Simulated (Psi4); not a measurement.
Single-point calculation, with input and output: CuHS

- system: CuHS, SMILES [SH][Cu]
- method: MP2/cc-pVTZ, RHF (Psi4 1.11)

The geometry was optimised with HF-3c/MINIX.

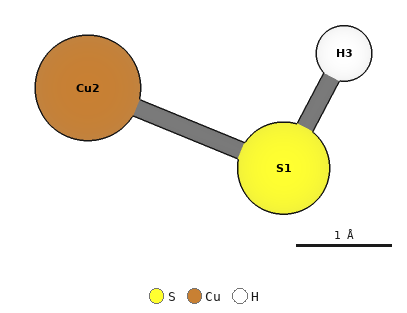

The input geometry (ball-and-stick view, seen on its broad side; atoms are numbered from 1 in the order of the input). Sticks mark near contacts.

Input (cuhs.py):
```python
import psi4

psi4.set_memory('1600 MB')
psi4.set_num_threads(1)
psi4.core.set_output_file('run.log', False)

molecule = psi4.geometry("""
0 1
S     -1.25161097     0.99032231    -0.53310497
Cu     2.33920315     0.05701304     1.45428220
H     -1.84928599    -1.44987536    -1.11767474
units au
symmetry c1
""")

options = {'basis': 'cc-pVTZ', 'reference': 'rhf', 'freeze_core': True}
psi4.set_options(options)

energy_value = psi4.energy("mp2")
print(f'mp2 energy: {energy_value:.10f} Eh')
for k, v in sorted(psi4.core.scalar_variables().items()):
    print(f'{k:45s} {v:18.10f}')
```

Command:
```bash
python cuhs.py
```

Log:
```
SCF Algorithm Type (re)set to DF.

   => Loading Basis Set <=

    Name: CC-PVTZ
    Role: ORBITAL
    Keyword: BASIS

         ---------------------------------------------------------
                                   SCF
                              RHF Reference
                        1 Threads,   1525 MiB Core
         ---------------------------------------------------------

  ==> Geometry <==

    Molecular point group: c1
    Full point group: Cs

    Geometry (in Bohr), charge = 0, multiplicity = 1:

       Center              X                  Y                   Z               Mass
    ------------   -----------------  -----------------  -----------------  -----------------
         S           -2.683834478595     0.640299058981    -0.000000000000    31.972071174400
         CU           1.419507648632    -0.296345691314     0.000000000000    62.929597720000
         H           -3.493957985101    -1.808619440767    -0.000000000000     1.007825032230

  Running in c1 symmetry.

  Rotational constants: A =      9.38332  B =      0.15640  C =      0.15383 [cm^-1]
  Rotational constants: A = 281304.82972  B =   4688.66317  C =   4611.79582 [MHz]
  Nuclear repulsion =  122.086860464685273

  Charge       = 0
  Multiplicity = 1
  Electrons    = 46
  Nalpha       = 23
  Nbeta        = 23

  ==> Algorithm <==

  SCF Algorithm Type is DF.
  DIIS enabled.
  MOM disabled.
  Fractional occupation disabled.
  Guess Type is SAD.
  Energy threshold   = 1.00e-08
  Density threshold  = 1.00e-08
  Integral threshold = 1.00e-12

  ==> Primary Basis <==

  Basis Set: CC-PVTZ
    Blend: CC-PVTZ
    Number of shells: 38
    Number of basis functions: 116
    Number of Cartesian functions: 138
    Spherical Harmonics?: true
    Max angular momentum: 4

   => Loading Basis Set <=

    Name: (CC-PVTZ AUX)
    Role: JKFIT
    Keyword: DF_BASIS_SCF

  ==> Integral Setup <==

  DFHelper Memory: AOs need 0.047 GiB; user supplied 1.118 GiB.
  SCF_SUBTYPE=INCORE selected. In-core MEM_DF algorithm will be used.
  Using in-core AOs.

  ==> MemDFJK: Density-Fitted J/K Matrices <==

    J tasked:                   Yes
    K tasked:                   Yes
    wK tasked:                   No
    Memory [MiB]:              1144
    Algorithm:                 Core
    Schwarz Cutoff:           1E-12
    Mask sparsity (%):       0.0000
    Fitting Condition:        1E-10

   => Auxiliary Basis Set <=

  Basis Set: (CC-PVTZ AUX)
    Blend: CC-PVTZ-JKFIT + DEF2-UNIVERSAL-JKFIT
    Number of shells: 105
    Number of basis functions: 415
    Number of Cartesian functions: 557
    Spherical Harmonics?: true
    Max angular momentum: 6

  Minimum eigenvalue in the overlap matrix is 6.2442880402E-04.
  Reciprocal condition number of the overlap matrix is 1.2199403625E-04.
    Using symmetric orthogonalization.

  ==> Pre-Iterations <==

  SCF Guess: Superposition of Atomic Densities via on-the-fly atomic UHF (no occupation information).

   -------------------------
    Irrep   Nso     Nmo
   -------------------------
     A        116     116
   -------------------------
    Total     116     116
   -------------------------

  ==> Iterations <==

                           Total Energy        Delta E     RMS |[F,P]|

   @DF-RHF iter SAD: -2033.52932077393712   -2.03353e+03   0.00000e+00
   @DF-RHF iter   1: -2034.42497558719379   -8.95655e-01   3.53905e-02 ADIIS/DIIS
   @DF-RHF iter   2: -1997.60787570283014    3.68171e+01   6.64874e-02 ADIIS/DIIS
   @DF-RHF iter   3: -2036.96231427909265   -3.93544e+01   4.86917e-03 ADIIS/DIIS
   @DF-RHF iter   4: -2037.11058290502842   -1.48269e-01   2.01886e-03 ADIIS/DIIS
   @DF-RHF iter   5: -2037.12524339104016   -1.46605e-02   3.83324e-04 ADIIS/DIIS
   @DF-RHF iter   6: -2037.12672184932580   -1.47846e-03   2.17325e-04 ADIIS/DIIS
   @DF-RHF iter   7: -2037.12708863260332   -3.66783e-04   1.05270e-04 ADIIS/DIIS
   @DF-RHF iter   8: -2037.12721965111814   -1.31019e-04   2.30355e-05 DIIS
   @DF-RHF iter   9: -2037.12723070914058   -1.10580e-05   1.24406e-05 DIIS
   @DF-RHF iter  10: -2037.12723265036720   -1.94123e-06   3.69509e-06 DIIS
   @DF-RHF iter  11: -2037.12723312416961   -4.73802e-07   2.97236e-06 DIIS
   @DF-RHF iter  12: -2037.12723322984039   -1.05671e-07   5.43064e-07 DIIS
   @DF-RHF iter  13: -2037.12723324084754   -1.10072e-08   1.30078e-07 DIIS
   @DF-RHF iter  14: -2037.12723324141803   -5.70481e-10   2.97031e-08 DIIS
   @DF-RHF iter  15: -2037.12723324144417   -2.61480e-11   8.23223e-09 DIIS
  Energy and wave function converged.

  ==> Post-Iterations <==

    Orbital Energies [Eh]
    ---------------------

    Doubly Occupied:

       1A   -328.830653     2A    -91.890342     3A    -40.857448
       4A    -35.657449     5A    -35.657019     6A    -35.655051
       7A     -8.892082     8A     -6.573381     9A     -6.572346
      10A     -6.571734    11A     -5.049856    12A     -3.364335
      13A     -3.362351    14A     -3.361694    15A     -0.877147
      16A     -0.540520    17A     -0.533474    18A     -0.529340
      19A     -0.529248    20A     -0.527506    21A     -0.461952
      22A     -0.344160    23A     -0.315941

    Virtual:

      24A     -0.006320    25A      0.066794    26A      0.076193
      27A      0.118081    28A      0.153145    29A      0.205417
      30A      0.283258    31A      0.284228    32A      0.339855
      33A      0.409458    34A      0.463417    35A      0.503569
      36A      0.514121    37A      0.517761    38A      0.546485
      39A      0.568604    40A      0.607612    41A      0.627061
      42A      0.644386    43A      0.736064    44A      0.803999
      45A      0.808906    46A      0.837006    47A      0.915869
      48A      1.023623    49A      1.092184    50A      1.098207
      51A      1.154237    52A      1.179723    53A      1.277502
      54A      1.483787    55A      1.885269    56A      1.927761
      57A      1.942452    58A      1.965270    59A      1.982779
      60A      1.992333    61A      2.050475    62A      2.091360
      63A      2.165385    64A      2.198637    65A      2.226270
      66A      2.233085    67A      2.367891    68A      2.387551
      69A      2.393771    70A      2.416404    71A      2.476346
      72A      2.482676    73A      2.810751    74A      2.919384
      75A      2.997875    76A      3.618527    77A      3.642159
      78A      3.982944    79A      3.986420    80A      3.987108
      81A      3.988570    82A      3.999947    83A      4.034424
      84A      4.051024    85A      4.060515    86A      4.116168
      87A      4.229732    88A      4.321708    89A      4.338874
      90A      4.368604    91A      4.657556    92A      4.777528
      93A      4.796497    94A      5.086356    95A      5.805176
      96A      8.600961    97A      8.609054    98A      8.652903
      99A      8.679846   100A      8.911811   101A     14.478319
     102A     14.478359   103A     14.480400   104A     14.481250
     105A     14.498223   106A     14.501977   107A     14.567233
     108A     14.652945   109A     14.653082   110A     14.653098
     111A     14.653411   112A     14.653491   113A     14.653592
     114A     14.653794   115A     14.654232   116A     14.655357

    Final Occupation by Irrep:
              A
    DOCC [    23 ]
    NA   [    23 ]
    NB   [    23 ]

  @DF-RHF Final Energy: -2037.12723324144417

   => Energetics <=

    Nuclear Repulsion Energy =            122.0868604646852731
    One-Electron Energy =               -3084.5181279561420524
    Two-Electron Energy =                 925.3040342500124780
    Total Energy =                      -2037.1272332414441735

Computation Completed

Properties will be evaluated at   0.000000,   0.000000,   0.000000 [a0]

Properties computed using the SCF density matrix

 Multipole Moments:

 ------------------------------------------------------------------------------------
     Multipole            Electronic (a.u.)      Nuclear  (a.u.)        Total (a.u.)
 ------------------------------------------------------------------------------------

 L = 1.  Multiply by 2.5417464519 to convert [e a0] to [Debye]
 Dipole X            :          7.5382376           -5.2695878            2.2686498
 Dipole Y            :         -0.5903255           -0.1578595           -0.7481850
 Dipole Z            :          0.0000000           -0.0000000            0.0000000
 Magnitude           :                                                    2.3888392

 ------------------------------------------------------------------------------------

	total time  =          7 seconds =       0.12 minutes

  //>>>>>>>>>>>>>>>>>>>>>>>>>>>>>>>>>>>//
  //               DFMP2               //
  //<<<<<<<<<<<<<<<<<<<<<<<<<<<<<<<<<<<//

   => Loading Basis Set <=

    Name: (CC-PVTZ AUX)
    Role: RIFIT
    Keyword: DF_BASIS_MP2

	 --------------------------------------------------------
	                          DF-MP2
	      2nd-Order Density-Fitted Moller-Plesset Theory
	              RMP2 Wavefunction,   1 Threads

	 --------------------------------------------------------

   => Auxiliary Basis Set <=

  Basis Set: (CC-PVTZ AUX)
    Blend: CC-PVTZ-RI + DEF2-QZVPP-RI
    Number of shells: 104
    Number of basis functions: 468
    Number of Cartesian functions: 667
    Spherical Harmonics?: true
    Max angular momentum: 6

	 --------------------------------------------------------
	                 NBF =   116, NAUX =   468
	 --------------------------------------------------------
	   CLASS    FOCC     OCC    AOCC    AVIR     VIR    FVIR
	   PAIRS      14      23       9      93      93       0
	 --------------------------------------------------------

	-----------------------------------------------------------
	 ==================> DF-MP2 Energies <====================
	-----------------------------------------------------------
	 Reference Energy          =   -2037.1272332414441735 [Eh]
	 Singles Energy            =      -0.0000000000000000 [Eh]
	 Same-Spin Energy          =      -0.2340360377630492 [Eh]
	 Opposite-Spin Energy      =      -0.4691316440356646 [Eh]
	 Correlation Energy        =      -0.7031676817987138 [Eh]
	 Total Energy              =   -2037.8304009232429053 [Eh]
	-----------------------------------------------------------
	 ================> DF-SCS-MP2 Energies <==================
	-----------------------------------------------------------
	 SCS Same-Spin Scale       =       0.3333333333333333 [-]
	 SCS Opposite-Spin Scale   =       1.2000000000000000 [-]
	 SCS Same-Spin Energy      =      -0.0780120125876831 [Eh]
	 SCS Opposite-Spin Energy  =      -0.5629579728427975 [Eh]
	 SCS Correlation Energy    =      -0.6409699854304806 [Eh]
	 SCS Total Energy          =   -2037.7682032268746752 [Eh]
	-----------------------------------------------------------

	total time  =          1 seconds =       0.02 minutes
```

Standard output:
```
mp2 energy: -2037.8304009232 Eh
CURRENT CORRELATION ENERGY                         -0.7031676818
CURRENT ENERGY                                  -2037.8304009232
CURRENT REFERENCE ENERGY                        -2037.1272332414
CUSTOM SCS-MP2 CORRELATION ENERGY                  -0.6409699854
CUSTOM SCS-MP2 TOTAL ENERGY                     -2037.7682032269
DD SOLVATION ENERGY                                 0.0000000000
HF KINETIC ENERGY                                2037.0567515733
HF POTENTIAL ENERGY                             -4074.1839848147
HF TOTAL ENERGY                                 -2037.1272332414
HF VIRIAL RATIO                                     2.0000345998
MP2 CORRELATION ENERGY                             -0.7031676818
MP2 DOUBLES ENERGY                                 -0.7031676818
MP2 OPPOSITE-SPIN CORRELATION ENERGY               -0.4691316440
MP2 SAME-SPIN CORRELATION ENERGY                   -0.2340360378
MP2 SINGLES ENERGY                                 -0.0000000000
MP2 TOTAL ENERGY                                -2037.8304009232
NUCLEAR REPULSION ENERGY                          122.0868604647
ONE-ELECTRON ENERGY                             -3084.5181279561
PCM POLARIZATION ENERGY                             0.0000000000
PE ENERGY                                           0.0000000000
SCF ITERATION ENERGY                            -2037.1272332414
SCF ITERATIONS                                     15.0000000000
SCF TOTAL ENERGY                                -2037.1272332414
SCS-MP2 CORRELATION ENERGY                         -0.6409699854
SCS-MP2 TOTAL ENERGY                            -2037.7682032269
TWO-ELECTRON ENERGY                               925.3040342500
```

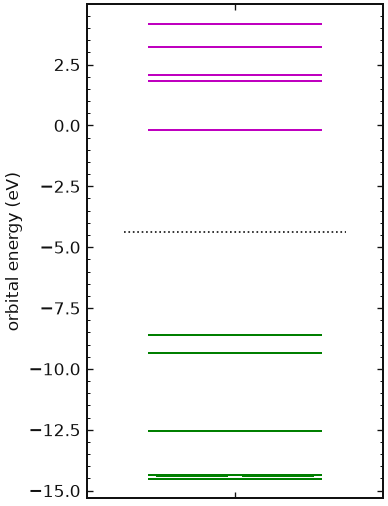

Orbital energies near the frontier (SCF reference); the dotted line parts filled from empty levels, and levels within 0.02 eV of each other stand side by side. Highest filled −8.60 eV, lowest empty −0.17 eV, 8.43 eV apart.

Summary:

| quantity | value |
| --- | --- |
| outcome | converged |
| total energy | −2037.830401 hartree |
| SCF energy | −2037.127233 hartree |
| MP2 energy | −2037.830401 hartree |
| correlation energy | −0.703168 hartree |
| basis functions | 116 |
| HOMO of the SCF reference | −8.60 eV |
| LUMO of the SCF reference | −0.17 eV |
| hardware | 1 thread of Intel Xeon (Granite Rapids), 64 GiB of memory available, shared host |
| wall time | 9 s |
| peak memory | 0.74 GiB |
